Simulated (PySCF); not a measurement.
# Excited-state calculation, with input and output: C₆H₁₂O

System: C₆H₁₂O, SMILES CCOC1CCC1.
Method: TDDFT PBE0/pcSseg-0, vertical, gas phase, core orbitals frozen in the response (PySCF 2.14.0).

The geometry comes from this level: GFN2-xTB. It belongs to a series of runs on one base structure; here: PBE0/pcSseg-0; 1 states; guess vsap.

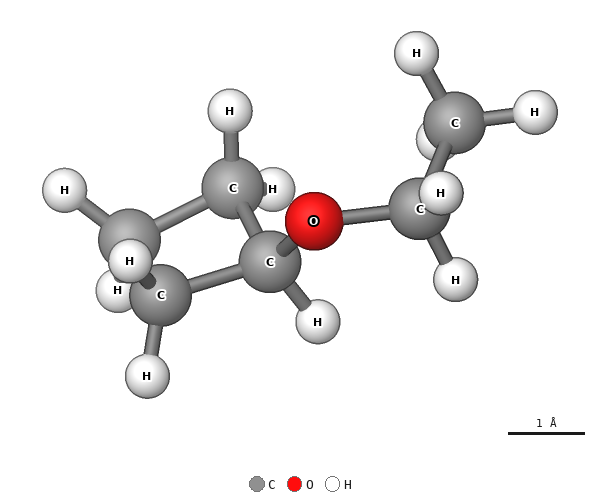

*The input geometry (ball-and-stick view, seen at a tilt).*

Bond lengths as drawn: C–C 1.53 to 1.55 Å, C–H 1.09 to 1.10 Å and C–O 1.40 to 1.41 Å.

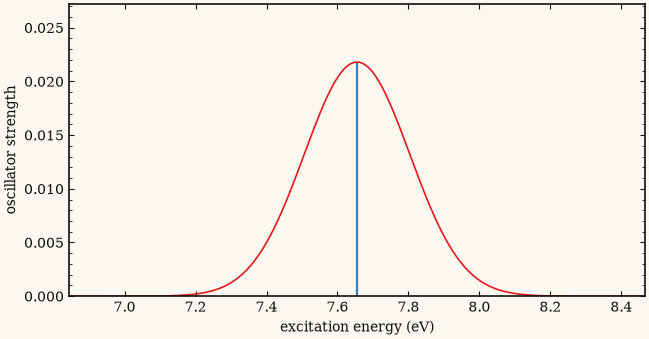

*Computed excitations as sticks (degenerate states added up, dark ones marked on the axis), with a Gaussian envelope of 0.35 eV full width at half maximum, scaled to the tallest.*

Of the 1 states the lowest lies at 7.66 eV (f = 0.022); the strongest line is at 7.66 eV, or 162 nm (f = 0.022).

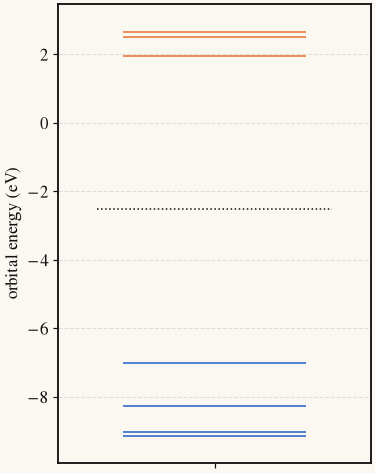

*Orbital energies near the frontier; the dotted line parts filled from empty levels, and levels within 0.02 eV of each other stand side by side.*

Highest filled −7.00 eV, lowest empty 1.95 eV, 8.95 eV apart.

The input and output of the run follow.

## Input
```
{"job": {"kind": "uv", "xc": "PBE0", "basis": "pcSseg-0", "nstates": 1, "ntriplets": 2, "tda": false, "scf": {"guess": "vsap"}}, "charge": 0, "multiplicity": 1}
C      2.422332     0.458919     0.208917
C      1.866796    -0.796640    -0.460022
O      0.555543    -1.126895    -0.066204
C     -0.458796    -0.291290    -0.558078
C     -1.864905    -0.880410    -0.360803
C     -2.337516     0.466885     0.205244
C     -0.875553     0.928094     0.297219
H      2.336285     0.372815     1.289125
H      1.879281     1.342830    -0.115173
H      3.470641     0.577253    -0.052527
H      1.911519    -0.682402    -1.554717
H      2.468109    -1.664339    -0.175063
H     -0.250596    -0.018487    -1.602335
H     -1.841853    -1.670604     0.384840
H     -2.365519    -1.241171    -1.255874
H     -2.916698     1.044426    -0.512219
H     -2.882003     0.422255     1.145293
H     -0.476100     0.858470     1.305933
H     -0.650770     1.909541    -0.115855
```

The first line tells a small driver script what to run in PySCF; the rest is the geometry in Å.

Launch command:
```bash
OMP_NUM_THREADS=1 python <driver script> task.json out
```

## What the program printed
```
final grid: 142920 points
cycle   1  E = -307.2078898623  dE =  9.855e-01  |g| = 3.136e+00  |ddm| = 1.585e+01
cycle   2  E = -306.5697166549  dE =  6.382e-01  |g| = 3.773e+00  |ddm| = 1.638e+01
cycle   3  E = -309.8919770154  dE = -3.322e+00  |g| = 5.128e-01  |ddm| = 4.809e+00
cycle   4  E = -309.9225741842  dE = -3.060e-02  |g| = 4.159e-01  |ddm| = 9.641e-01
cycle   5  E = -309.9574314003  dE = -3.486e-02  |g| = 4.081e-02  |ddm| = 5.194e-01
cycle   6  E = -309.9577361905  dE = -3.048e-04  |g| = 1.851e-02  |ddm| = 8.046e-02
cycle   7  E = -309.9578097412  dE = -7.355e-05  |g| = 1.600e-03  |ddm| = 2.312e-02
cycle   8  E = -309.9578105000  dE = -7.588e-07  |g| = 4.950e-04  |ddm| = 4.839e-03
cycle   9  E = -309.9578105562  dE = -5.617e-08  |g| = 1.823e-04  |ddm| = 7.959e-04
cycle  10  E = -309.9578105650  dE = -8.794e-09  |g| = 2.023e-05  |ddm| = 3.521e-04
cycle  11  E = -309.9578105651  dE = -1.270e-10  |g| = 5.749e-06  |ddm| = 5.956e-05
converged SCF energy = -309.9578105651

Static polarisability (au): isotropic 60.466, principal 52.700 57.231 71.468

Singlet excitations
state   eV       nm        f      main configurations
  1   7.6551    162.0   0.02180   H->L 0.97

Triplet excitations (Tamm-Dancoff, eV): 7.3316 8.0599
```

## Summary

| quantity | value |
| --- | --- |
| outcome | converged |
| total energy | −309.957811 hartree |
| HOMO | −7.00 eV |
| LUMO | 1.95 eV |
| dipole moment | 1.48 D |
| mean polarisability | 60.47 a.u. |
| lowest singlet excitation | 7.66 eV |
| hardware | 1 CPU thread, shared host |
| wall time | 27 s |
| peak memory | 0.92 GiB |

## Remarks

Settings noted for this run: PBE0/pcSseg-0; 1 states; guess vsap.
